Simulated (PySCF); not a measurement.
# 1-ethylpyrrolidine: a tour of settings, part 2 of 2

PySCF 2.14.0. Atoms count from 0. The steps go on from the part before.

**6. Spin-spin couplings: PBE0/def2-SVPD**

What the job is given:

```
{"job": {"kind": "j", "xc": "PBE0", "basis": "def2-SVPD"}, "charge": 0, "multiplicity": 1}
C     -2.542077     0.498700    -0.492542
C     -1.563388    -0.520992     0.077134
N     -0.197804    -0.218139    -0.289453
C      0.741326    -1.264268     0.069944
C      2.109884    -0.615102    -0.134433
C      1.854190     0.883112     0.107271
C      0.339131     0.987600     0.316363
H     -3.562937     0.152268    -0.351615
H     -2.357873     0.628327    -1.555455
H     -2.435026     1.461300     0.000606
H     -1.794733    -1.508366    -0.333220
H     -1.683187    -0.576706     1.177559
H      0.616261    -1.574198     1.124108
H      0.588250    -2.139094    -0.564750
H      2.852184    -1.024856     0.548553
H      2.453586    -0.781445    -1.154198
H      2.395032     1.254224     0.976695
H      2.163219     1.467835    -0.757468
H     -0.083486     1.870822    -0.163707
H      0.102300     1.029657     1.395571
```

Level: PBE0/def2-SVPD indirect spin-spin coupling, non-relativistic, gas phase.

Standard output:

```text
coarse grid: 15640 points
cycle   1  E = -290.5824906325  dE =  6.791e-01  |g| = 3.788e-01  |ddm| = 6.672e+00
cycle   2  E = -290.5725018117  dE =  9.989e-03  |g| = 4.439e-01  |ddm| = 1.620e+00
cycle   3  E = -290.6238429691  dE = -5.134e-02  |g| = 5.963e-02  |ddm| = 8.089e-01
cycle   4  E = -290.6243985150  dE = -5.555e-04  |g| = 3.083e-02  |ddm| = 1.529e-01
cycle   5  E = -290.6245997356  dE = -2.012e-04  |g| = 5.247e-03  |ddm| = 6.279e-02
cycle   6  E = -290.6246052987  dE = -5.563e-06  |g| = 1.446e-03  |ddm| = 1.907e-02
final grid: 148080 points
cycle   7  E = -290.6667380454  dE = -5.761e-05  |g| = 9.415e-03  |ddm| = 1.790e-01
cycle   8  E = -290.6667273034  dE =  1.074e-05  |g| = 1.147e-02  |ddm| = 3.528e-02
cycle   9  E = -290.6667615828  dE = -3.428e-05  |g| = 9.675e-04  |ddm| = 1.837e-02
cycle  10  E = -290.6667617718  dE = -1.890e-07  |g| = 3.158e-04  |ddm| = 2.265e-03
cycle  11  E = -290.6667617918  dE = -2.005e-08  |g| = 6.472e-05  |ddm| = 7.758e-04
cycle  12  E = -290.6667617926  dE = -7.713e-10  |g| = 2.911e-05  |ddm| = 2.234e-04
converged SCF energy = -290.6667617926

Indirect spin-spin couplings (Hz)
  i      j    bonds     total        FC       PSO       DSO        SD
  0 C    1 C    1     81.704    81.756    -0.256     0.203         -
  0 C    2 N    2     -3.825    -3.908     0.083    -0.016     0.015
  0 C    3 C    3      8.371     8.421     0.020    -0.070         -
  0 C    4 C    4      0.363     0.392     0.030    -0.058         -
  0 C    6 C    3      0.205     0.235    -0.051     0.021         -
  0 C    7 H    1    156.300   154.573     1.076     0.651         -
  0 C    8 H    1    158.644   157.027     0.922     0.695         -
  0 C    9 H    1    157.098   155.402     0.989     0.707         -
  0 C   10 H    2     -8.143    -8.069     0.081    -0.156         -
  0 C   11 H    2     -4.454    -4.389     0.079    -0.144         -
  0 C   12 H    4     -0.469    -0.405     0.190    -0.254         -
  0 C   19 H    4      1.005     1.015     0.013    -0.023         -
  1 C    2 N    1    -18.412   -18.244     0.390    -0.119    -0.440
  1 C    3 C    2     -1.182    -0.979    -0.219     0.016         -
  1 C    4 C    3      9.052     9.116     0.011    -0.075         -
  1 C    5 C    3      7.892     7.929     0.037    -0.075         -
  1 C    6 C    2     -2.058    -1.846    -0.226     0.014         -
  1 C    7 H    2     -4.932    -4.934     0.120    -0.119         -
  1 C    8 H    2     -8.676    -8.674     0.093    -0.095         -
  1 C    9 H    2     -8.104    -8.042     0.042    -0.104         -
  1 C   10 H    1    170.475   169.067     0.387     1.020         -
  1 C   11 H    1    158.850   157.455     0.349     1.046         -
  1 C   12 H    3      4.586     4.558    -0.103     0.131         -
  1 C   13 H    3      0.309     0.355    -0.044    -0.002         -
  1 C   14 H    4      0.176     0.266     0.230    -0.320         -
  1 C   15 H    4     -0.573    -0.486     0.207    -0.295         -
  1 C   17 H    4     -0.502    -0.420     0.233    -0.316         -
  1 C   18 H    3     -0.130    -0.052    -0.028    -0.051         -
  1 C   19 H    3      5.140     5.115    -0.120     0.145         -
  2 N    3 C    1    -17.686   -17.451     0.353    -0.122    -0.466
  2 N    4 C    2     -5.473    -5.566     0.095    -0.024     0.021
  2 N    5 C    2     -4.947    -5.032     0.085    -0.022     0.023
  2 N    6 C    1    -16.979   -16.750     0.356    -0.123    -0.462
  2 N    7 H    3     -7.527    -7.600    -0.058     0.146    -0.015
  2 N    8 H    3     -2.173    -2.152     0.060    -0.091     0.010
  2 N    9 H    3     -0.626    -0.584    -0.035    -0.019     0.013
  2 N   10 H    2      0.758     0.833    -0.045    -0.027    -0.002
  2 N   11 H    2      1.218     1.316    -0.124     0.014     0.013
  2 N   12 H    2      0.313     0.393    -0.114     0.013     0.021
  2 N   13 H    2     -2.284    -2.224    -0.043    -0.009    -0.008
  2 N   14 H    3     -5.067    -5.110    -0.119     0.159     0.002
  2 N   15 H    3      0.078     0.048     0.003     0.009     0.018
  2 N   16 H    3     -3.828    -3.866    -0.117     0.150     0.005
  2 N   17 H    3      0.024    -0.008    -0.022     0.037     0.016
  2 N   18 H    2     -2.176    -2.126    -0.029    -0.018    -0.004
  2 N   19 H    2      0.543     0.625    -0.106     0.007     0.016
  3 C    4 C    1     78.204    78.225    -0.265     0.244         -
  3 C    5 C    2     -2.623    -2.502    -0.155     0.034         -
  3 C    6 C    2      2.818     2.989    -0.207     0.036         -
  3 C    7 H    4      0.361     0.427     0.221    -0.287         -
  3 C    8 H    4     -0.346    -0.286     0.152    -0.211         -
  3 C    9 H    4     -0.494    -0.409     0.203    -0.288         -
  3 C   10 H    3      2.320     2.302    -0.152     0.169         -
  3 C   11 H    3      2.237     2.261    -0.063     0.040         -
  3 C   12 H    1    159.435   158.028     0.308     1.099         -
  3 C   13 H    1    178.824   177.515     0.266     1.043         -
  3 C   14 H    2     -5.101    -5.066     0.039    -0.074         -
  3 C   15 H    2     -8.075    -7.989    -0.038    -0.048         -
  3 C   16 H    3      1.351     1.471     0.147    -0.267         -
  3 C   17 H    3      2.191     2.304     0.223    -0.336         -
  3 C   18 H    3     11.489    11.665     0.332    -0.507         -
  3 C   19 H    3      0.745     0.812    -0.046    -0.021         -
  4 C    5 C    1     72.200    71.878     0.094     0.227         -
  4 C    6 C    2     -2.861    -2.760    -0.134     0.033         -
  4 C    7 H    5      0.258     0.319     0.203    -0.264         -
  4 C   10 H    4     -0.189    -0.128     0.190    -0.250         -
  4 C   11 H    4     -0.513    -0.446     0.167    -0.234         -
  4 C   12 H    2     -5.409    -5.332    -0.016    -0.061         -
  4 C   13 H    2     -5.725    -5.673     0.070    -0.122         -
  4 C   14 H    1    166.422   164.764     0.761     0.897         -
  4 C   15 H    1    169.559   167.924     0.714     0.921         -
  4 C   16 H    2     -6.444    -6.452     0.133    -0.126         -
  4 C   17 H    2     -7.552    -7.561     0.110    -0.101         -
  4 C   18 H    3      7.737     7.870     0.259    -0.392         -
  4 C   19 H    3      0.400     0.474     0.109    -0.182         -
  5 C    6 C    1     78.446    78.348    -0.148     0.246         -
  5 C   10 H    4      0.170     0.260     0.254    -0.344         -
  5 C   11 H    4     -0.424    -0.367     0.160    -0.216         -
  5 C   12 H    3      0.815     0.883     0.059    -0.126         -
  5 C   13 H    3      9.348     9.490     0.285    -0.426         -
  5 C   14 H    2     -5.888    -5.898     0.145    -0.135         -
  5 C   15 H    2     -7.496    -7.499     0.100    -0.096         -
  5 C   16 H    1    166.370   164.708     0.763     0.900         -
  5 C   17 H    1    169.652   168.014     0.726     0.912         -
  5 C   18 H    2     -5.778    -5.744     0.061    -0.096         -
  5 C   19 H    2     -5.369    -5.307    -0.011    -0.051         -
  6 C    9 H    4      0.253     0.166    -0.216     0.303         -
  6 C   10 H    3      9.630     9.806     0.306    -0.482         -
  6 C   11 H    3      4.342     4.315    -0.070     0.097         -
  6 C   12 H    3      1.195     1.268    -0.075     0.003         -
  6 C   13 H    3     11.382    11.570     0.328    -0.516         -
  6 C   14 H    3      2.689     2.817     0.190    -0.318         -
  6 C   15 H    3      0.964     1.059     0.184    -0.280         -
  6 C   16 H    2     -5.645    -5.618     0.030    -0.056         -
  6 C   17 H    2     -7.587    -7.513    -0.025    -0.049         -
  6 C   18 H    1    179.378   178.048     0.256     1.073         -
  6 C   19 H    1    159.553   158.124     0.314     1.116         -
  7 H    8 H    2    -14.138   -13.614     2.131    -2.655         -
  7 H    9 H    2    -13.921   -13.437     2.100    -2.585         -
  7 H   10 H    3      3.796     3.809     0.142    -0.155         -
  7 H   11 H    3      0.961     1.101     0.380    -0.520         -
  7 H   12 H    5     -0.300    -0.089     0.675    -0.887         -
  7 H   13 H    5     -0.274    -0.070     0.619    -0.823         -
  7 H   15 H    6     -0.228    -0.003     0.678    -0.903         -
  7 H   16 H    6     -0.255    -0.004     0.760    -1.011         -
  7 H   17 H    6     -0.220     0.017     0.708    -0.945         -
  7 H   18 H    5     -0.239     0.016     0.726    -0.982         -
  7 H   19 H    5     -0.273    -0.041     0.646    -0.878         -
  8 H    9 H    2    -13.481   -13.009     1.998    -2.470         -
  8 H   10 H    3      2.067     2.217     0.385    -0.535         -
  8 H   11 H    3      8.883     9.699     1.906    -2.722         -
  8 H   12 H    5     -0.287     0.028     0.919    -1.235         -
  8 H   14 H    6     -0.192     0.057     0.741    -0.991         -
  8 H   16 H    6     -0.234    -0.000     0.700    -0.933         -
  8 H   18 H    5      0.248     0.020    -0.676     0.904         -
  8 H   19 H    5     -0.260     0.015     0.770    -1.044         -
  9 H   10 H    3     10.141    10.979     1.899    -2.737         -
  9 H   11 H    3      4.315     4.347     0.103    -0.134         -
  9 H   12 H    5     -0.198     0.007     0.636    -0.841         -
  9 H   13 H    5     -0.234     0.094     0.945    -1.273         -
  9 H   14 H    6     -0.230     0.004     0.714    -0.949         -
  9 H   15 H    6     -0.194     0.011     0.625    -0.830         -
  9 H   18 H    5      0.495    -0.092    -1.762     2.349         -
  9 H   19 H    5      0.278     0.023    -0.727     0.982         -
 10 H   11 H    2    -12.284   -11.905     1.376    -1.755         -
 10 H   12 H    4      0.393     0.348    -0.129     0.174         -
 10 H   13 H    4      0.226    -0.197    -1.179     1.602         -
 10 H   14 H    5     -0.211     0.060     0.816    -1.087         -
 10 H   15 H    5     -0.208    -0.023     0.540    -0.725         -
 10 H   16 H    5     -0.296     0.065     1.041    -1.402         -
 10 H   17 H    5     -0.172     0.155     0.928    -1.255         -
 10 H   18 H    4     -0.879    -0.369     1.267    -1.776         -
 10 H   19 H    4     -0.724    -0.288     1.129    -1.565         -
 11 H   12 H    4      0.580     0.125    -1.174     1.630         -
 11 H   14 H    5     -0.151     0.050     0.586    -0.787         -
 11 H   16 H    5     -0.225    -0.060     0.487    -0.652         -
 11 H   17 H    5     -0.172     0.174     0.998    -1.344         -
 11 H   19 H    4      0.915     0.365    -1.406     1.956         -
 12 H   13 H    2    -10.482   -10.107     1.424    -1.798         -
 12 H   14 H    3      5.444     5.291    -0.272     0.425         -
 12 H   15 H    3      7.122     7.897     1.674    -2.449         -
 12 H   16 H    4     -0.319    -0.180     0.270    -0.409         -
 12 H   17 H    4     -0.927    -0.371     1.434    -1.991         -
 12 H   18 H    4     -1.202    -0.644     1.390    -1.949         -
 12 H   19 H    4      0.250    -0.044    -0.790     1.085         -
 13 H   14 H    3      0.172     0.567     0.879    -1.273         -
 13 H   15 H    3      6.177     6.053    -0.224     0.348         -
 13 H   16 H    4     -0.984    -0.431     1.411    -1.964         -
 13 H   17 H    4     -0.472    -0.057     1.066    -1.482         -
 13 H   18 H    4     -0.341     0.198     1.466    -2.005         -
 13 H   19 H    4     -1.182    -0.630     1.388    -1.940         -
 14 H   15 H    2    -13.609   -13.203     1.816    -2.222         -
 14 H   16 H    3      7.301     7.134    -0.214     0.381         -
 14 H   17 H    3      2.070     2.660     1.332    -1.921         -
 14 H   18 H    4     -0.921    -0.371     1.417    -1.966         -
 14 H   19 H    4     -0.458    -0.230     0.519    -0.747         -
 15 H   16 H    3      3.700     4.356     1.483    -2.139         -
 15 H   17 H    3      8.804     8.560    -0.387     0.630         -
 15 H   18 H    4     -0.538    -0.181     0.879    -1.235         -
 15 H   19 H    4     -0.885    -0.329     1.442    -1.999         -
 16 H   17 H    2    -13.928   -13.531     1.801    -2.197         -
 16 H   18 H    3      0.495     0.938     0.964    -1.407         -
 16 H   19 H    3      6.553     6.347    -0.398     0.603         -
 17 H   18 H    3      6.974     6.800    -0.336     0.510         -
 17 H   19 H    3      6.232     6.961     1.566    -2.295         -
 18 H   19 H    2    -10.617   -10.260     1.355    -1.712         -
```

Run time: 75 s. Hardware: 1 thread of Arm Neoverse V2, shared host; peak memory 1.1 GiB.

The basis is not made for couplings: without tight functions at the nuclei these values are rough.

Couplings of 1 Hz or more, nine at most for each number of bonds, with means over like pairs (isotopes 13C, 1H, 15N):

```tsv
pair	bonds	J (Hz)	Fermi contact (Hz)	dihedral (°)
C3–H12	1	169.3	167.9	–
C4–H14	1	168.0	166.4	–
C1–H10	1	164.7	163.3	–
C0–H7	1	157.3	155.7	–
C0–C1	1	81.7	81.8	–
C3–C4	1	78.3	78.3	–
C4–C5	1	72.2	71.9	–
C1–N2	1	-18.4	-18.2	–
N2–C3	1	-17.3	-17.1	–
H7–H8	2	-13.8	-13.4	–
H14–H15	2	-13.8	-13.4	–
H10–H11	2	-12.3	-11.9	–
H12–H13	2	-10.5	-10.2	–
C1–H7	2	-7.2	-7.2	–
C4–H16	2	-6.8	-6.9	–
C3–H14	2	-6.6	-6.5	–
C0–H10	2	-6.3	-6.2	–
C4–H12	2	-5.6	-5.5	–
C1–C4	3	8.5	8.5	-169
H14–H16	3	8.1	7.8	-5
H12–H14	3	6.3	6.1	30
C3–H18	3	6.2	6.3	–
H7–H10	3	5.0	5.4	–
C3–H10	3	4.6	4.7	–
C4–H18	3	4.6	4.7	–
C0–C3	3	4.3	4.3	–
H12–H15	3	3.5	4.1	–
H12–H18	4	-1.2	-0.6	–
```

Where two rows join the same classes of atoms, they are the two kinds of pair (J and J′ of an AA′XX′ pattern), each a mean over its own pairs alone.

The spin-dipole term was solved for some atoms only; pairs without it lack that part.

Quadrupole couplings from the field gradients of the same density:

```tsv
atom	isotope	eQq/h (MHz)	η
N2	14N	-5.221	0.04
```

**7. Run by run: electronic excitations**

Excitations and ground-state properties, with basis size and wall time:

```tsv
run	lowest singlet (eV)	brightest (eV)	f	gap (eV)	α (Å³)	μ (D)	functions	time
wB97X-D/def2-SVPD	6.39	7.34	0.111	10.48	11.70	0.58	244	52 s
BP86/def2-SVPD	5.23	5.23	0.016	5.17	12.41	0.44	244	42 s
KT2/pcseg-1	5.53	6.28	0.069	5.43	11.31	0.38	163	35 s
```

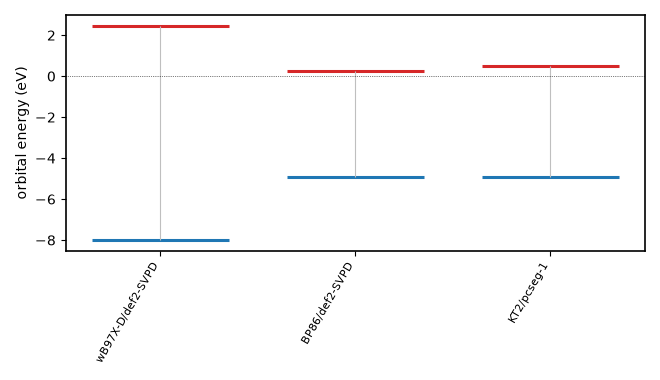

HOMO (blue) and LUMO (red) run by run.

**8. Outcome**

The summary covers parts 1 to 2.

| quantity | value |
| --- | --- |
| lowest singlet (wB97X-D/def2-SVPD) | 6.39 eV (194 nm), f = 0.025 |
| brightest single state of those computed | state 4, 7.34 eV, f = 0.111 |
| lowest triplet | 6.28 eV |
| largest coupling of the table (PBE0/def2-SVPD) | 1J(C,H) C3–H12, 169.3 Hz |
| range of the lowest singlet | 5.23 to 6.39 eV |
| property runs in this session | 5, of which 0 failed and 1 gave unsound results |

Single values in the summary come from the first run of each kind that ended normally (wB97X-D/def2-SVPD; PBE0/def2-SVPD), which need not be the best level. The first singlet state (HOMO→LUMO 0.89) lies at 6.39 eV and is weak; of the 6 states computed, the strongest absorption comes from state 4 at 7.34 eV. The lowest triplet lies 0.11 eV below the lowest singlet (triplets in Tamm-Dancoff, singlets in full TDDFT). Of the pairs tabulated at PBE0/def2-SVPD, C3–H12 (mean over like pairs) couples most strongly (169.3 Hz; Fermi contact 167.9 Hz). Couplings across rotatable bonds belong to this one conformer; where others are populated, the observed values are averages. The lowest singlet runs from 5.23 eV (BP86/def2-SVPD) to 6.39 eV (wB97X-D/def2-SVPD), while the orbital gap spans 5.17 to 10.48 eV. The lowest state need not be the same one in every run. The runs solved for a few states only, so the brightest column depends on that window. Couplings from bases without tight functions are rough.
